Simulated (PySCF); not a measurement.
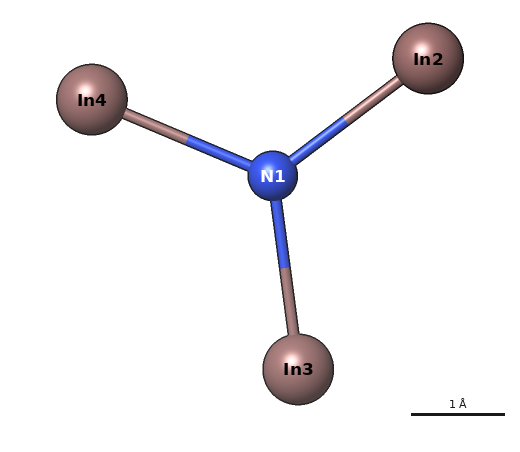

The view is orthographic, and the bar gives the scale. The computed structure is the end point of a PBE0/def2-SVP with core potentials optimisation.

Give an XYZ file in the frame of the picture: x to the right, y up, z towards the viewer, origin at the mean of the atomic positions.

```xyz
4
In3N
N    0.00   0.00   0.00
In   1.67   1.26   0.27
In   0.27  -2.08  -0.23
In  -1.95   0.82  -0.05
```

The run behind this (4 atoms in its input) took 16 s (wall time) on 4 threads (processor not recorded).
